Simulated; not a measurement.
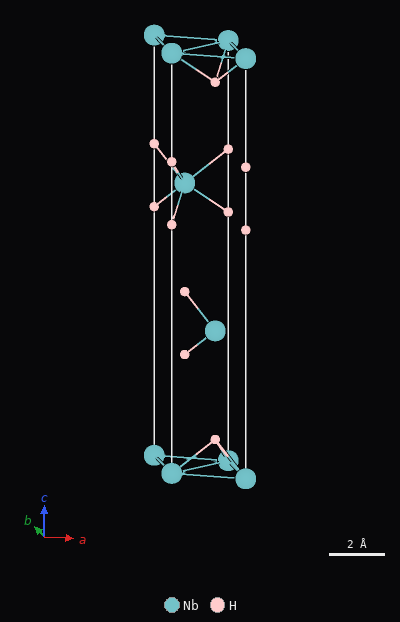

Fig. 1: The structure as given in the input (ball-and-stick view of the cell 3 times as large as that of the calculation, set on its symmetry axes, seen slightly off an axis). Near neighbours in the crystal (not all of them lie inside the picture): Nb has 6 H at 2.04 Å and 6 Nb at 2.86 Å; H has 3 Nb at 2.04 Å.

# NbH2: single-point calculation

The run: single-point calculation of NbH2 (3 atoms in the cell). Method and program: DFT, PBE, plane waves, PAW, no spin polarisation.

The structure was made by swapping elements on the sites of another compound; it need not be a known phase. Some settings of this run were made unusual or wrong on purpose.

**Input file**
```yaml
crystal:
  lattice:
    - [1.4320527128, 0.8267960192, 5.3409797481]
    - [-1.4320527128, 0.8267960192, 5.3409797481]
    - [0.0, -1.6535920385, 5.3409797481]
  atoms:
    - { symbol: Nb, position: [3.20144e-05, 3.20144e-05, 3.20144e-05] }
    - { symbol: H, position: [0.2585053782, 0.2585053782, 0.2585053782] }
    - { symbol: H, position: [0.4081626073, 0.4081626073, 0.4081626073] }
basis:
  ecutwfc: 420
kpoints:
  mp_grid: { grid: [1, 1, 1] }
hamiltonian:
  xc: pbe
scf:
  occupations: { method: gaussian, width: 0.1 }
  max_iter: 50
output:
  forces: true
  eigenvalues: true
  stress: true
```

Machine: 1 thread of AMD EPYC (Zen 3), 192 GiB of memory available, shared host.

Launched with:
```bash
dft run input.yaml --threads 1 --pin off --max-ram 2560MiB --backend cpu --events-out ev --progress --plain --runs-dir out
```

**Output**
```
basis.fft_grid_basis auto: the FFT boxes are laid along the combinations [[1, 0, -1], [0, 1, -1], [0, 0, 1]] of the cell's own vectors, 2.864, 2.864 and 5.591 Å long. The dense box has 20×20×40 points. Along the cell's own vectors, as sized, it would have 40×40×40, 4.00 times as many. Of the 6 symmetry operations that the crystal satisfies within crystal.symmetry.tolerance (time reversal apart; of a slab, those that keep its plane) the dense box along the cell's own vectors carries 6, and the one as laid loses 4 of those. basis.fft_grid_basis: typed keeps the cell's own vectors: state it where this run's energies or levels are differenced outside the engine with another run's, or held beside a run that keeps those vectors.
Engine: dft, x86_64-unknown-linux-gnu
Pseudopotentials: kind: paw
Pseudopotential: Nb, paw, valence charge 13, recommended cutoff 420 eV (normal), Nb.paw
Pseudopotential: H, paw, valence charge 1, recommended cutoff 420 eV (normal), H.paw
Functional definition: PBE
  parameter kappa = 0.804
  parameter beta = 0.06672455060314922
  exchange = pbe_x(kappa = kappa, mu = beta*pi^2/3)
  correlation = pbe_c(beta = beta)
Crystal: 3 atoms, lattice volume = 37.943 Å³
Basis set: ecut = 420 eV, 755 PW (Γ), FFT grids on a1−a3, a2−a3, a3, exchange–correlation on 40×40×80 points (8 copies of the dense FFT grid, shifted against one another)
Bands: 12, of which v1, the nominal top of the filled ones, is band 8 counted from 1 (7 counted from 0)
Symmetry: 6 space group operations
Space group: R3m (ITA 160), of the structure as read, at distance tolerance 3.4e-5 Å
k-points: 1
Non-local potential: Nb, projectors of the file, l = 0: 3, l = 1: 2, l = 2: 2, l = 3: 1
Non-local potential: H, projectors of the file, l = 0: 2, l = 1: 1
PAW form: soft (Blöchl's): semilocal exchange-correlation on the pseudo side does not see the compensation charge
PAW one-centre angular grid: Nb, 590 points (default); XC on 64 Gauss nodes
PAW one-centre angular grid: H, 110 points (default); XC on 64 Gauss nodes
Initial density: superposition of atomic densities (neutral atoms: chi_scale 0, normalization atom), corrected by the library's trained network
Initial wavefunctions: pseudopotential atomic-orbital guess
Functional: x = pbe(κ = 0.804, μ = 0.2195149727645171), c = pbe(β = 0.06672455060314922)
SCF iter   1: F=—  HF=-4585.528119 eV  |F-HF|=—  |Δ(HF+E_count)|=         —  Δρ=6.45e-2  dr2=2.25e0  ethr=1.77e-3  ⟨swp⟩=6.0  Hψ=84  notcnv=0
preconditioner: auto → LDOS  [insulator: Δε(μ)=2.529 eV  Ē_g=7.090 eV  σ=0.100 eV  W_gap=0.75  n_scr=2 (ndim 8)  ℏωp=15.9 eV  f_vac=0.156  D(μ)=17.98/eV (n_scr^D=500)  ε∞_Penn≈6.1  β→1.0]
SCF iter   2: F=—  HF=-4584.693727 eV  |F-HF|=—  |Δ(HF+E_count)|=   8.34e-1  Δρ=2.44e-2  dr2=2.20e-1  ethr=1.77e-3  ⟨swp⟩=3.0  Hψ=34  notcnv=0
preconditioner: auto → none  [insulator: Δε(μ)=1.487 eV  Ē_g=6.733 eV  σ=0.100 eV  W_gap=0.75  n_scr=2 (ndim 8)  ℏωp=15.9 eV  f_vac=0.002  D(μ)=17.98/eV (n_scr^D=500)  ε∞_Penn≈6.6  β→0.5]
SCF iter   3: F=—  HF=-4584.741643 eV  |F-HF|=—  |Δ(HF+E_count)|=   4.79e-2  Δρ=9.58e-3  dr2=3.03e-2  ethr=1.46e-3  ⟨swp⟩=3.0  Hψ=24  notcnv=0
SCF iter   4: F=—  HF=-4584.745110 eV  |F-HF|=—  |Δ(HF+E_count)|=   3.47e-3  Δρ=2.39e-3  dr2=1.70e-3  ethr=2.02e-4  ⟨swp⟩=2.0  Hψ=27  notcnv=0
SCF iter   5: F=—  HF=-4584.746159 eV  |F-HF|=—  |Δ(HF+E_count)|=   1.05e-3  Δρ=5.46e-4  dr2=6.94e-5  ethr=1.14e-5  ⟨swp⟩=3.0  Hψ=21  notcnv=0
SCF iter   6: F=—  HF=-4584.746240 eV  |F-HF|=—  |Δ(HF+E_count)|=   8.12e-5  Δρ=8.37e-5  dr2=1.57e-6  ethr=4.63e-7  ⟨swp⟩=2.0  Hψ=15  notcnv=0
SCF iter   7: F=-4584.746242 eV  HF=-4584.746242 eV  |F-HF|=2.54e-8  |Δ(HF+E_count)|=   2.39e-6  Δρ=9.46e-6  dr2=2.19e-8  ethr=6.67e-10  ⟨swp⟩=8.0  Hψ=68  notcnv=0
SCF 1 converged in 7 iterations: F = -4584.746242 eV  dr2 = 2.19e-8
  greatest PAW one-centre occupation: 1.006 electrons in one spin orbital (limit 2), on the Nb atom at site 0 (counted from 0), in its partial waves of l = 1
```

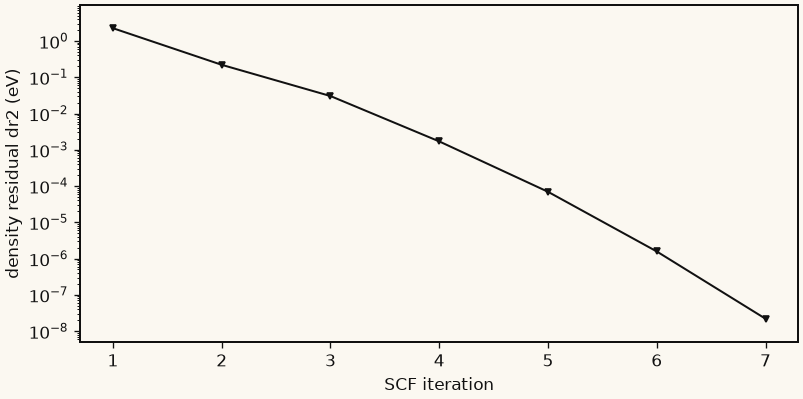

Fig. 2: Convergence of the self-consistent field: density residual dr2 against the SCF iteration. The residual falls at every step.

```
SCF converged after 7 iterations
Free energy (F): -4584.746242 eV
Harris-Foulkes:  -4584.746242 eV  (|F-HF|=2.54e-8)
Internal energy: -4584.656362 eV  (E = F + TS)
E sigma→0 (E₀):  -4584.701302 eV
Entropy (-TS):   -0.089881 eV (-29.960 meV/atom)
Fermi energy:    5.270190 eV
--- Per-component energies (eV) ---
  E_band       = -232.831185
  E_kinetic    = 418.948233
  E_local      = -1531.531270  (includes V_loc(G=0)·N_el)
  E_nonlocal   = 121.537107
  E_hartree    = 552.175986
  E_xc         = -193.785000
  E_vxc        = -236.250414  (∫ρ·V_xc dr)
  E_paw        = -3074.573938  (= ΣΔE_a)
  E_vpaw       = -109.885234  (= ΣTr[D̂ρ^β])
  E_aug_tail   = -0.002197  (compensation charges beyond the density's cutoff)
  E_ewald      = -877.425282
  E_smearing   = -0.089881  (= −TS)
  E_closure    = 0.000000  (closes the sum)
  Σ components = -4584.746242   (vs F -4584.746242, Δ=0.00e0)
--- Forces (eV/Å), atoms counted from 1 ---
  atom   1  Nb     0.00000000     0.00000000    -0.00448306
  atom   2  H     -0.00000000     0.00000000    -3.88041496
  atom   3  H     -0.00000000    -0.00000000     3.88488686
  max |Σ_I F_I| component: 1.12e-5 eV/Å
--- Stress (GPa, compression-positive) ---
       14.359463       0.000000      -0.000000
       -0.000000      14.359463      -0.000000
        0.000000      -0.000000      42.198981
  P = ⅓ Tr σ = 23.6393 GPa (236.393 kbar)
--- Band table (eV) ---
  k-point 0: bands = ["-49.6179", "-25.2480", "-25.1608", "-25.1608", "-1.3698", "3.3596", "4.1232", "5.3179", "5.3179", "8.9373", "8.9373", "14.0581"]
```

**Outcome**

```tsv
quantity	value
outcome	converged
space group (tolerance 0.01 Å)	R3m (160)
electrons treated	15
free energy	−4584.7462 eV
Fermi energy	5.270 eV
gap on the k-point mesh	none (metallic)
pressure	23.64 GPa
largest force (length of the vector)	3.885 eV/Å
wall time	0.69 s
peak memory	0.29 GiB
```

**Diagnosis**

A setting was made wrong on purpose: one k-point for a small cell (`kpoints.mp_grid.grid`). One point cannot sample the zone of a small cell. The program still converged, but the numbers can't be taken as results for the intended system.
